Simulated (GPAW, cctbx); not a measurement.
# Spherical atoms fitted to a bonded crystal: BaTiO₃

BaTiO₃ in the tetragonal space group P4mm, a = 3.999 Å and c = 4.208 Å. X-ray intensities were simulated from a PBE density from GPAW (a 550 eV cutoff and 5 × 5 × 5 k-points), with known thermal motion and noise (60,000 counts for the strongest reflection, and 0.5 % on top), and then refined in cctbx with spherical atoms, as is usual. The goodness of fit tells how far the misfit exceeds the noise, for three ranges of the data; d is the spacing of the reflecting planes.

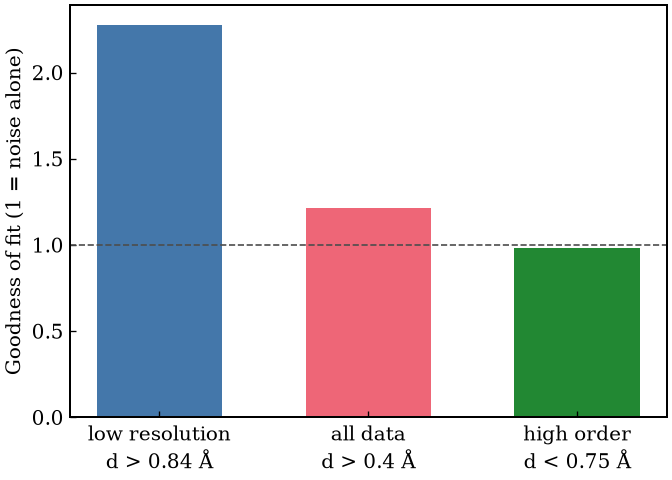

With the low-resolution data alone the goodness of fit is 2.3, with the high-order data 1.0. Electrons moved by bonding scatter mostly to low angles, and spherical atoms can't follow them there. In all three fits the displacement parameters stay within 5 % or three standard uncertainties of the true ones.

| data | unique reflections | goodness of fit | R1 (%) |
| --- | --- | --- | --- |
| low resolution | 94 | 2.28 | 0.40 |
| all data | 700 | 1.21 | 0.36 |
| high order | 573 | 0.98 | 0.36 |

What the underlying runs cost (BaTiO3), on shared hosts:

| program | run | level | atoms | k-mesh | cutoff | hardware | runs | wall time |
| --- | --- | --- | --- | --- | --- | --- | --- | --- |
| GPAW | SCF and density | PBE | 5 | 5×5×5 | 550 eV | 4 MPI ranks of Arm Neoverse V1 | 1 | 11 s |
| cctbx | simulated reflections | – | – | – | – | 1 thread of Arm Neoverse V1 | 1 | 0.27 s |
| cctbx | refinement | – | – | – | – | 1 thread of Arm Neoverse V1 | 3 | 0.32 to 0.33 s each |

Each time is that of one step. Some steps read the files of earlier runs, which need not all be listed here.
